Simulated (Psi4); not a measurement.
Single-point calculation of SiNH$_{4}$O (part 1 of 2)

System: SiNH$_{4}$O, multiplicity 2, SMILES N[SiH]O.
Method: M06-2X/def2-SVP, UKS (Psi4 1.11).

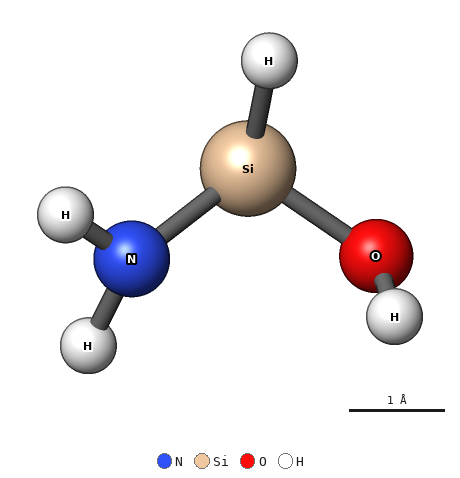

*The structure as given in the input (ball-and-stick view, seen at a tilt).*

Bond lengths as drawn: H–N 1.01 to 1.16 Å, H–O 0.96 Å, H–Si 1.50 Å, N–Si 1.72 Å and O–Si 1.65 Å.

The input (run.py):
```python
import psi4

psi4.set_memory(1600000000)
psi4.set_num_threads(1)
psi4.set_output_file('psi4.out', False)

m = psi4.geometry("""
0 2
N     -0.745758     0.455315    -0.467242
Si     0.242242     0.066015     0.889258
O      1.572042    -0.765385     0.378258
H     -0.355900     1.168100    -1.294800
H     -1.736658     0.580215    -0.324942
H     -0.649958    -0.754885     1.772658
H      1.430042    -1.375385    -0.351042
symmetry c1
""")

psi4.set_options({
    'basis': 'def2-SVP',
    'reference': 'uks',
})

psi4.set_options({'reference': 'uhf', 'stability_analysis': 'follow', 'max_attempts': 5})
psi4.energy("scf")
psi4.set_options({'reference': 'uks', 'stability_analysis': 'none', 'guess': 'read', 'guess_mix': False})

e_tot = psi4.energy("M06-2X")
print('E =', round(e_tot, 9))
for k, v in sorted(psi4.core.scalar_variables().items()):
    print(f'{k:45s} {v:18.10f}')
```

Run on 1 thread of Intel Xeon @ 2.90GHz (Ice Lake), 64 GiB of memory available, shared host.

Launched with:
```bash
python run.py
```

The program's output:
```
Psi4 1.11 release

   => Loading Basis Set <=

    Name: DEF2-SVP
    Role: ORBITAL
    Keyword: BASIS

         ---------------------------------------------------------
                                   SCF
                              UHF Reference
                        1 Threads,   1525 MiB Core
         ---------------------------------------------------------

  ==> Geometry <==

    Molecular point group: c1
    Full point group: C1

    Geometry (in Angstrom), charge = 0, multiplicity = 2:

       Center              X                  Y                   Z               Mass
    ------------   -----------------  -----------------  -----------------  -----------------
         N           -1.070825664552     0.526348283847    -0.857306276493    14.003074004430
         SI          -0.082825664552     0.137048283847     0.499193723507    27.976926534650
         O            1.246974335448    -0.694351716153    -0.011806276493    15.994914619570
         H           -0.680967664552     1.239133283847    -1.684864276493     1.007825032230
         H           -2.061725664552     0.651248283847    -0.715006276493     1.007825032230
         H           -0.975025664552    -0.683851716153     1.382593723507     1.007825032230
         H            1.104974335448    -1.304351716153    -0.741106276493     1.007825032230

  Running in c1 symmetry.

  Rotational constants: A =      0.79321  B =      0.24534  C =      0.19843 [cm^-1]
  Rotational constants: A =  23779.78664  B =   7354.97118  C =   5948.87422 [MHz]
  Nuclear repulsion =  110.340581565362641

  Charge       = 0
  Multiplicity = 2
  Electrons    = 33
  Nalpha       = 17
  Nbeta        = 16

  ==> Algorithm <==

  SCF Algorithm Type is DF.
  DIIS enabled.
  MOM disabled.
  Fractional occupation disabled.
  Guess Type is SAD.
  Energy threshold   = 1.00e-06
  Density threshold  = 1.00e-06
  Integral threshold = 1.00e-12

  ==> Primary Basis <==

  Basis Set: DEF2-SVP
    Blend: DEF2-SVP
    Number of shells: 32
    Number of basis functions: 66
    Number of Cartesian functions: 69
    Spherical Harmonics?: true
    Max angular momentum: 2

   => Loading Basis Set <=

    Name: (DEF2-SVP AUX)
    Role: JKFIT
    Keyword: DF_BASIS_SCF

  ==> Integral Setup <==

  DFHelper Memory: AOs need 0.013 GiB; user supplied 1.118 GiB.
  SCF_SUBTYPE=INCORE selected. In-core MEM_DF algorithm will be used.
  Using in-core AOs.

  ==> MemDFJK: Density-Fitted J/K Matrices <==

    J tasked:                   Yes
    K tasked:                   Yes
    wK tasked:                   No
    Memory [MiB]:              1144
    Algorithm:                 Core
    Schwarz Cutoff:           1E-12
    Mask sparsity (%):       0.2755
    Fitting Condition:        1E-10

   => Auxiliary Basis Set <=

  Basis Set: (DEF2-SVP AUX)
    Blend: DEF2-UNIVERSAL-JKFIT
    Number of shells: 112
    Number of basis functions: 354
    Number of Cartesian functions: 421
    Spherical Harmonics?: true
    Max angular momentum: 4

  Minimum eigenvalue in the overlap matrix is 1.7087375587E-02.
  Reciprocal condition number of the overlap matrix is 3.7326094295E-03.
    Using symmetric orthogonalization.

  ==> Pre-Iterations <==

  SCF Guess: Superposition of Atomic Densities via on-the-fly atomic UHF (no occupation information).

   -------------------------
    Irrep   Nso     Nmo
   -------------------------
     A         66      66
   -------------------------
    Total      66      66
   -------------------------

  ==> Iterations <==

                           Total Energy        Delta E     RMS |[F,P]|

   @DF-UHF iter SAD:  -419.46774357427620   -4.19468e+02   0.00000e+00
   @DF-UHF iter   1:  -420.24578517065953   -7.78042e-01   8.14139e-03 ADIIS/DIIS
   @DF-UHF iter   2:  -420.34526130892334   -9.94761e-02   4.76601e-03 ADIIS/DIIS
   @DF-UHF iter   3:  -420.38438728112487   -3.91260e-02   6.18164e-04 ADIIS/DIIS
   @DF-UHF iter   4:  -420.38599298703764   -1.60571e-03   1.39690e-04 ADIIS/DIIS
   @DF-UHF iter   5:  -420.38609236745333   -9.93804e-05   5.79800e-05 DIIS
   @DF-UHF iter   6:  -420.38610962705775   -1.72596e-05   2.57582e-05 DIIS
   @DF-UHF iter   7:  -420.38611394839518   -4.32134e-06   9.36922e-06 DIIS
   @DF-UHF iter   8:  -420.38611477166432   -8.23269e-07   3.69887e-06 DIIS
   @DF-UHF iter   9:  -420.38611490184263   -1.30178e-07   1.77860e-06 DIIS
   @DF-UHF iter  10:  -420.38611493794940   -3.61068e-08   7.80266e-07 DIIS
  Energy and wave function converged.

    Wavefunction stable under totally symmetric rotations.
    Lowest totally symmetric eigenvalue: 0.191158
    Lowest UHF->UHF stability eigenvalues:
       A 0.191158

    Stability analysis over.

  ==> Post-Iterations <==

   @Spin Contamination Metric:   3.768664411E-03
   @S^2 Expected:                7.500000000E-01
   @S^2 Observed:                7.537686644E-01
   @S   Expected:                5.000000000E-01
   @S   Observed:                5.000000000E-01

    Orbital Energies [Eh]
    ---------------------

    Alpha Occupied:

       1A    -68.781897     2A    -20.541582     3A    -15.556399
       4A     -6.148172     5A     -4.263120     6A     -4.256170
       7A     -4.255022     8A     -1.314180     9A     -1.108272
      10A     -0.740991    11A     -0.651491    12A     -0.634324
      13A     -0.546001    14A     -0.536616    15A     -0.486768
      16A     -0.449893    17A     -0.306898

    Alpha Virtual:

      18A      0.155842    19A      0.178919    20A      0.218039
      21A      0.242416    22A      0.253614    23A      0.308780
      24A      0.340566    25A      0.514016    26A      0.577282
      27A      0.626901    28A      0.644291    29A      0.694387
      30A      0.704845    31A      0.778504    32A      0.820816
      33A      0.890814    34A      0.933646    35A      0.987085
      36A      1.056370    37A      1.095190    38A      1.158158
      39A      1.190213    40A      1.265126    41A      1.330418
      42A      1.366549    43A      1.417666    44A      1.517712
      45A      1.567091    46A      1.723316    47A      1.814197
      48A      1.860844    49A      1.894980    50A      1.937046
      51A      1.955931    52A      2.104475    53A      2.238848
      54A      2.396532    55A      2.450434    56A      2.574197
      57A      2.854895    58A      2.916932    59A      3.034423
      60A      3.110257    61A      3.273247    62A      3.329435
      63A      3.354980    64A      3.533657    65A      3.648685
      66A      4.101314

    Beta Occupied:

       1A    -68.776289     2A    -20.539224     3A    -15.551632
       4A     -6.139183     5A     -4.252728     6A     -4.251860
       7A     -4.244033     8A     -1.307760     9A     -1.095108
      10A     -0.717022    11A     -0.642167    12A     -0.626706
      13A     -0.537787    14A     -0.525532    15A     -0.465464
      16A     -0.414308

    Beta Virtual:

      17A      0.086872    18A      0.164113    19A      0.195502
      20A      0.232013    21A      0.260392    22A      0.277165
      23A      0.318324    24A      0.369007    25A      0.561203
      26A      0.597493    27A      0.644740    28A      0.663501
      29A      0.707660    30A      0.739010    31A      0.794707
      32A      0.876138    33A      0.898568    34A      0.941703
      35A      0.996193    36A      1.069395    37A      1.103769
      38A      1.166211    39A      1.196759    40A      1.273865
      41A      1.335082    42A      1.369745    43A      1.426129
      44A      1.521864    45A      1.571446    46A      1.726505
      47A      1.820684    48A      1.869451    49A      1.903165
      50A      1.940483    51A      1.959294    52A      2.105373
      53A      2.243321    54A      2.405931    55A      2.456768
      56A      2.576916    57A      2.863760    58A      2.925217
      59A      3.040824    60A      3.113614    61A      3.275992
      62A      3.332818    63A      3.358642    64A      3.537536
      65A      3.651306    66A      4.103686

    Final Occupation by Irrep:
              A
    DOCC [    16 ]
    SOCC [     1 ]
    NA   [    17 ]
    NB   [    16 ]

  @DF-UHF Final Energy:  -420.38611493794940

   => Energetics <=

    Nuclear Repulsion Energy =            110.3405815653626405
    One-Electron Energy =                -800.7888604459160433
    Two-Electron Energy =                 270.0621639426040019
    Total Energy =                       -420.3861149379494009

  UHF NO Occupations:
  HONO-2 :   15  A 1.9995915
  HONO-1 :   16  A 1.9987500
  HONO-0 :   17  A 1.0000000
  LUNO+0 :   18  A 0.0012500
  LUNO+1 :   19  A 0.0004085
  LUNO+2 :   20  A 0.0000880
  LUNO+3 :   21  A 0.0000550

Computation Completed

Properties will be evaluated at   0.000000,   0.000000,   0.000000 [a0]

Properties computed using the SCF density matrix

 Multipole Moments:

 ------------------------------------------------------------------------------------
     Multipole            Electronic (a.u.)      Nuclear  (a.u.)        Total (a.u.)
 ------------------------------------------------------------------------------------

 L = 1.  Multiply by 2.5417464519 to convert [e a0] to [Debye]
 Dipole X            :          1.8506247           -2.4420722           -0.5914475
 Dipole Y            :          0.3797458           -0.0935823            0.2861635
 Dipole Z            :          1.0007643           -1.6351141           -0.6343498
 Magnitude           :                                                    0.9132904

 ------------------------------------------------------------------------------------

	total time  =          1 seconds =       0.02 minutes

   => Loading Basis Set <=

    Name: DEF2-SVP
    Role: ORBITAL
    Keyword: BASIS

         ---------------------------------------------------------
                                   SCF
                              UKS Reference
                        1 Threads,   1525 MiB Core
         ---------------------------------------------------------

  ==> Geometry <==

    Molecular point group: c1
    Full point group: C1

    Geometry (in Angstrom), charge = 0, multiplicity = 2:
```
